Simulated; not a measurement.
Zr4H (5 atoms in the cell), run with an electronic-structure code.

```
crystal:
  lattice:
    - [4.02984803, 0.0, 0.0]
    - [0.0, 4.02984803, 0.0]
    - [0.0, 0.0, 2.08736466]
  atoms:
    - { symbol: Zr, position: [0.6829487898, 0.8205981754, 0.0] }
    - { symbol: Zr, position: [0.3170512102, 0.1794018246, 0.0] }
    - { symbol: Zr, position: [0.1794018246, 0.6829487898, 0.0] }
    - { symbol: Zr, position: [0.8205981754, 0.3170512102, 0.0] }
    - { symbol: H, position: [0.0, 0.0, 0.5] }
basis:
  ecutwfc: 420
kpoints:
  mp_grid: { grid: [8, 8, 12] }
hamiltonian:
  xc: pbe
scf:
  occupations: { method: gaussian, width: 0.1 }
  max_iter: 60
output:
  forces: true
  eigenvalues: true
  stress: true
```

Command:
```bash
dft run input.yaml --threads 1 --pin off --max-ram 2560MiB --backend cpu --events-out ev --progress --plain --runs-dir out
```

Will this run converge, and how?

Answer. It converged, after 10 iterations. The residual falls at every step. From the first spectrum the program read the system as a metal and chose the LDOS preconditioner. The input holds a fault (a lattice far too small). The SCF closed all the same, which doesn't make the results meaningful for the real system.

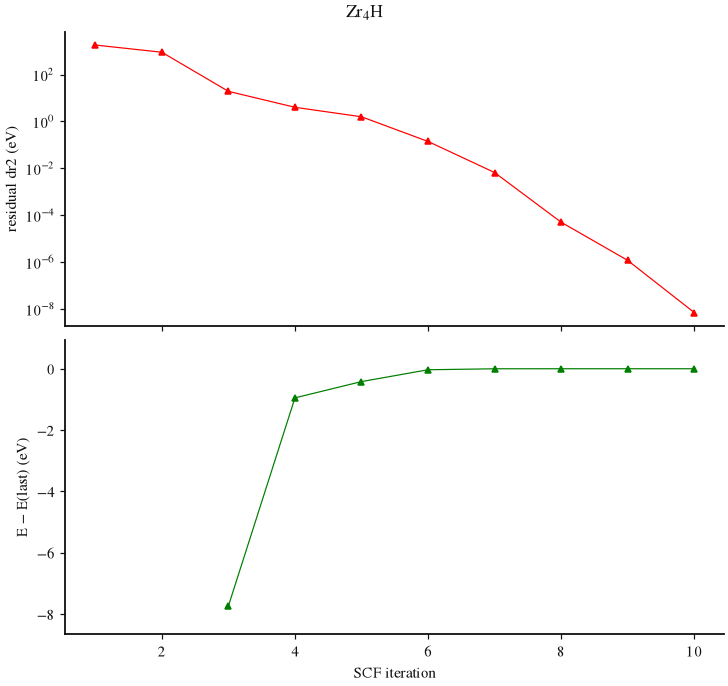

SCF iterations of a calculation: density residual dr2, Harris–Foulkes energy less its last value. The starting density is a sum of atomic densities corrected by a trained network. The first two energies lie far off the scale and aren't drawn.

The run behind this (5 atoms in its input) took 22 s of wall time on one thread of Arm Neoverse V2, with a peak memory of 0.37 GiB. The host was shared, and the program was a development build.
